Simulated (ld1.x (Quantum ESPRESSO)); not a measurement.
**A PAW potential for iridium, from input to tests**

Aim: build the potential from the settings below, then test how well it stands in for the atom: other configurations, scattering, ghost states and the plane-wave cutoff that it needs.

Method: ld1.x (Quantum ESPRESSO) 7.5, PBEsol, scalar-relativistic.

## 1. The design

Typed settings, in words:

```
element                 : iridium (Ir, Z = 77)
type                    : PAW
frozen core             : [Xe] 4f14
valence charge          : 9
reference configuration : 5d7 6s1.5 6p0 (charge +0.5)
partial waves           : 6s (bound): rcut 1.65, rcutus 2.20 bohr; 6s channel at -0.4 Ry: rcut 1.65, rcutus 2.20 bohr; 6p (bound, empty): rcut 2.65, rcutus 3.15 bohr; 6p channel at 1.7 Ry: rcut 2.65, rcutus 3.15 bohr; 5d (bound): rcut 1.85, rcutus 2.05 bohr; 5d channel at -0.5 Ry: rcut 1.85, rcutus 2.05 bohr
local potential         : all-electron potential smoothed inside 1.55 bohr (lloc = -1)
core correction         : Bessel-smoothed model core inside 1.50 bohr
augmentation charge     : PSQ, inside the norm-conserving radii
```

An earlier all-electron run gives the scale for the radii.

All-electron outer shells of the reference configuration (PBEsol, scalar-relativistic, ld1.x):

```json
{"shell": "4f", "level (eV)": "-66.25", "outermost node (bohr)": "–", "outermost maximum (bohr)": "0.39"}
{"shell": "5p", "level (eV)": "-58.76", "outermost node (bohr)": "0.54", "outermost maximum (bohr)": "1.01"}
{"shell": "5d", "level (eV)": "-11.14", "outermost node (bohr)": "0.59", "outermost maximum (bohr)": "1.29"}
{"shell": "6s", "level (eV)": "-9.90", "outermost node (bohr)": "1.17", "outermost maximum (bohr)": "2.35"}
{"shell": "6p", "level (eV)": "-4.04", "outermost node (bohr)": "1.39", "outermost maximum (bohr)": "3.18"}
```

## 2. The generation run

File Ir.in:

```
 &input
   title='Ir', zed=77., rel=1, dft='PBESOL', iswitch=3,
   config='[Xe] 4f14 5d7 6s1.5 6p0',
   nld=3, rlderiv=3.40, eminld=-3.0, emaxld=5.0, deld=0.02
 /
 &inputp
   pseudotype=3, lpaw=.true., tm=.true., lloc=-1, rcloc=1.55,
   nlcc=.true., new_core_ps=.true., rcore=1.50,
   which_augfun='PSQ', rmatch_augfun_nc=.true.,
   file_pseudopw='Ir.UPF', file_wfcaegen='ae.wfc', file_wfcncgen='nc.wfc', file_beta='beta', file_chi='chi', file_wfcusgen='us.wfc'
 /
6
6S  1  0   1.50   0.00  1.65  2.20  0.0
6S  1  0   0.00  -0.40  1.65  2.20  0.0
6P  2  1   0.00   0.00  2.65  3.15  0.0
6P  2  1   0.00   1.70  2.65  3.15  0.0
5D  3  2   7.00   0.00  1.85  2.05  0.0
5D  3  2   0.00  -0.50  1.85  2.05  0.0
 &test
   configts(1)='5d7 6s1.5 6p0'
 /
```

Started as:

```
$ ld1.x < Ir.in > Ir.out
```

What the program wrote to Ir.out (without the banner and most projector matrices):

```text
     Program LD1 v.7.5
     --------------------------- All-electron run ----------------------------

     Ir
     scalar relativistic calculation

     atomic number is 77.00
     dft =PBESOL   lsd =0 sic =0 latt =0  beta=0.20 tr2=1.0E-14
     Exchange-correlation= PBESOL
                           (   1   4  10   8   0   0   0)
     mesh =1277 r(mesh) = 100.10249 a.u. xmin = -7.00 dx = 0.01250
     1 Ry =  13.60569312 eV, c = 137.03599908

     n l     nl                  e(Ry)          e(Ha)          e(eV)
     1 0     1S 1( 2.00)     -5594.3810     -2797.1905    -76115.4314
     2 0     2S 1( 2.00)      -978.9048      -489.4524    -13318.6785
     2 1     2P 1( 6.00)      -850.4652      -425.2326    -11571.1683
     3 0     3S 1( 2.00)      -229.1695      -114.5848     -3118.0105
     3 1     3P 1( 6.00)      -191.6221       -95.8110     -2607.1511
     4 0     4S 1( 2.00)       -49.0963       -24.5482      -667.9897
     4 1     4P 1( 6.00)       -36.7828       -18.3914      -500.4552
     3 2     3D 1(10.00)      -150.3034       -75.1517     -2044.9813
     5 0     5S 1( 2.00)        -7.5012        -3.7506      -102.0586
     5 1     5P 1( 6.00)        -4.3186        -2.1593       -58.7575
     4 2     4D 1(10.00)       -21.6700       -10.8350      -294.8355
     4 3     4F 1(14.00)        -4.8693        -2.4346       -66.2502
     5 2     5D 1( 7.00)        -0.8190        -0.4095       -11.1432
     6 0     6S 1( 1.50)        -0.7277        -0.3638        -9.9006
     6 1     6P 1( 0.00)        -0.2966        -0.1483        -4.0353

     final scf error:  7.4E-15 reached in  26 iterations

     Etot =  -35644.711793 Ry,  -17822.355896 Ha, -484971.010108 eV

     Ekin =   39635.960620 Ry,   19817.980310 Ha,  539274.716830 eV
     Encl =  -88447.909164 Ry,  -44223.954582 Ha,-1203395.109459 eV
     Eh   =   13849.025959 Ry,    6924.512980 Ha,  188425.597256 eV
     Exc  =    -681.789208 Ry,    -340.894604 Ha,   -9276.214735 eV

     normalization and overlap integrals

     s(1S/1S) =  1.000000  <r> =   0.0174  <r2> =    0.0004  r(max) =   0.0108
     s(2S/2S) =  1.000000  <r> =   0.0736  <r2> =    0.0064  r(max) =   0.0620
     s(2P/2P) =  1.000000  <r> =   0.0662  <r2> =    0.0054  r(max) =   0.0514
     s(3S/3S) =  1.000000  <r> =   0.1905  <r2> =    0.0415  r(max) =   0.1749
     s(3P/3P) =  1.000000  <r> =   0.1914  <r2> =    0.0425  r(max) =   0.1749
     s(4S/4S) =  1.000000  <r> =   0.4234  <r2> =    0.2023  r(max) =   0.3990
     s(4P/4P) =  1.000000  <r> =   0.4507  <r2> =    0.2309  r(max) =   0.4195
     s(3D/3D) =  1.000000  <r> =   0.1733  <r2> =    0.0352  r(max) =   0.1414
     s(5S/5S) =  1.000000  <r> =   0.9775  <r2> =    1.0727  r(max) =   0.8880
     s(5P/5P) =  1.000000  <r> =   1.1337  <r2> =    1.4555  r(max) =   1.0062
     s(4D/4D) =  1.000000  <r> =   0.4785  <r2> =    0.2649  r(max) =   0.4247
     s(4F/4F) =  1.000000  <r> =   0.5353  <r2> =    0.3511  r(max) =   0.3940
     s(5D/5D) =  1.000000  <r> =   1.6945  <r2> =    3.4303  r(max) =   1.2920
     s(6S/6S) =  1.000000  <r> =   2.7781  <r2> =    8.7722  r(max) =   2.3542
     s(6P/6P) =  1.000000  <r> =   3.9499  <r2> =   18.0349  r(max) =   3.1778

     ------------------------ End of All-electron run ------------------------

     --------------------- Generating PAW atomic setup --------------------

      Generating local potential from pseudized AE potential:
      Matching radius rcloc =   1.5500

      Local pseudo, rcloc= 1.539 Estimated cut-off energy=    10.56 Ry

      Computing core charge for nlcc:

       r > 1.50 : true rho core
      Core charge pseudized with two Bessel functions
      Integrated core pseudo-charge :  14.20
      Wfc-us  6S rcutus= 2.184  Estimated cut-off energy=     9.00 Ry
      Wfc-us  6S rcutus= 2.184  Estimated cut-off energy=     9.39 Ry
      Wfc-us  6P rcutus= 3.178  Estimated cut-off energy=     7.40 Ry
      Wfc-us  6P rcutus= 3.178  Estimated cut-off energy=    13.30 Ry
      Wfc-us  5D rcutus= 2.026  Estimated cut-off energy=    28.35 Ry
      Wfc-us  5D rcutus= 2.026  Estimated cut-off energy=    29.87 Ry

     Required augmentation: PSQ   radius:    3.150000

     Q pseudized with Bessel functions
     Expected ecutrho=     121.1229 due to l1=  2   l2=  2

     Estimated PAW energy = -710.474847 Ryd

     The PAW screened D coefficients
     0.76149     0.74404     0.00000     0.00000     0.00000     0.00000
     0.74404     0.72693     0.00000     0.00000     0.00000     0.00000
     0.00000     0.00000     0.44432     0.64462     0.00000     0.00000
     0.00000     0.00000     0.64462     1.02621     0.00000     0.00000
     0.00000     0.00000     0.00000     0.00000    -0.03232    -0.00807
     0.00000     0.00000     0.00000     0.00000    -0.00807     0.00314

     The PAW descreened D coefficients (US)
     1.44167     1.37067     0.00000     0.00000     0.00000     0.00000
     1.37067     1.30325     0.00000     0.00000     0.00000     0.00000
     0.00000     0.00000     0.42234     0.36138     0.00000     0.00000
     0.00000     0.00000     0.36138     0.18036     0.00000     0.00000
     0.00000     0.00000     0.00000     0.00000     2.19607     1.37631
     0.00000     0.00000     0.00000     0.00000     1.37631     0.86531

     ------------------- End of pseudopotential generation -------------------

     [... the all-electron block is printed once more ...]


     Computing logarithmic derivative in   3.40404
     Computing logarithmic derivative in   3.40404
     Computing the partial wave expansion
     R is outside the sphere for l=    0 j= 0.00
     R is outside the sphere for l=    0 j= 0.00
     R is outside the sphere for l=    1 j= 0.00
     R is outside the sphere for l=    1 j= 0.00
     R is outside the sphere for l=    2 j= 0.00
     R is outside the sphere for l=    2 j= 0.00

     ---------------------- Testing the pseudopotential ----------------------

     Ir
     scalar relativistic calculation

     atomic number is 77.00   valence charge is  9.00
     dft = SLA  PW   PSX  PSC   lsd =0 sic =0 latt =0  beta=0.20 tr2=1.0E-14
     mesh =1277 r(mesh) = 100.10249 xmin = -7.00 dx = 0.01250

     n l     nl             e AE (Ry)        e PS (Ry)    De AE-PS (Ry)
     3 2     5D   1( 7.00)       -0.81901       -0.81902        0.00000
     1 0     6S   1( 1.50)       -0.72768       -0.72769        0.00000
     2 1     6P   1( 0.00)       -0.29659       -0.29659        0.00000

     eps = 6.1E-15  iter =  3

     Etot =  -35644.711793 Ry,  -17822.355896 Ha, -484971.010108 eV
     Etotps =  -710.474863 Ry,    -355.237431 Ha,   -9666.502953 eV

     Ekin =     104.107975 Ry,      52.053987 Ha,    1416.461157 eV
     Encl =    -167.880102 Ry,     -83.940051 Ha,   -2284.125148 eV
     Ehrt =      35.086464 Ry,      17.543232 Ha,     477.375660 eV
     Ecxc =    -681.789199 Ry,    -340.894600 Ha,   -9276.214621 eV
     (Ecc =     -25.192265 Ry,     -12.596133 Ha,    -342.758233 eV)

     ---------------------- End of pseudopotential test ----------------------
```

It took 1.9 s on 1 thread of Neoverse-V2, shared host. This counts the later configuration tests of the new file too.

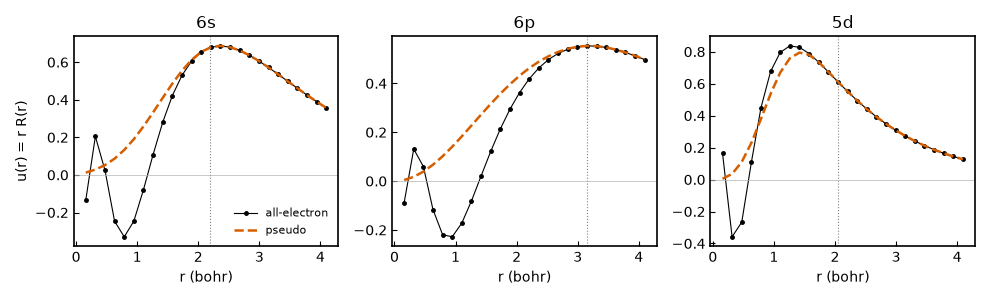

All-electron and pseudo partial waves (6s, 6p, 5d), with the matching radii dotted. The curves join 26 sampled radii, too few to resolve the innermost nodes.

[end of part 1 of 2]
